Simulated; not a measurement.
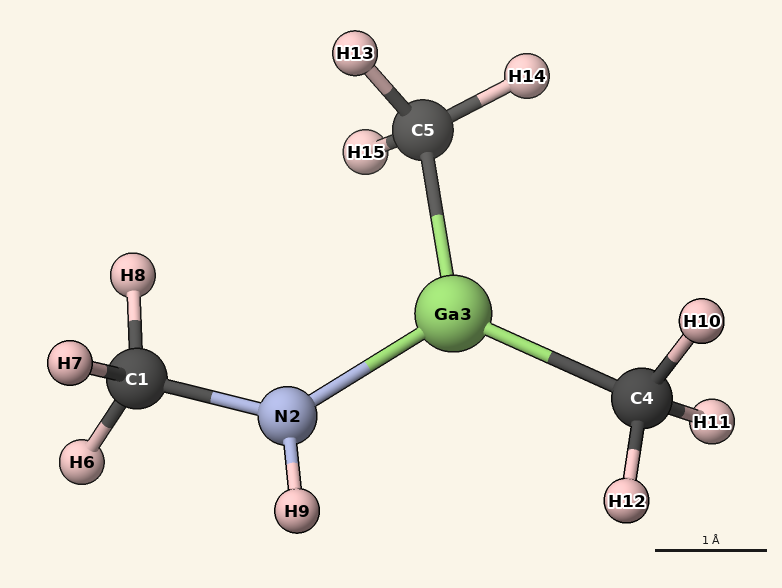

The atoms are numbered. Computed geometry: PBE0-D4/def2-TZVP optimisation.

Give the bond lengths.

```
  bond  length (Å)
 C1–N2       1.442
 C1–H6       1.098
 C1–H7       1.098
 C1–H8       1.093
N2–Ga3       1.827
 N2–H9       1.008
Ga3–C4       1.966
Ga3–C5       1.969
C4–H10       1.093
C4–H11       1.093
C4–H12       1.091
C5–H13       1.093
C5–H14       1.091
C5–H15       1.093
```

Timing: a run of the PBE0-D4/def2-TZVP relaxation behind this needed 69 s on one NVIDIA H100 GPU, with 2 threads of AMD EPYC 7R13. Shared host and GPU; development build.
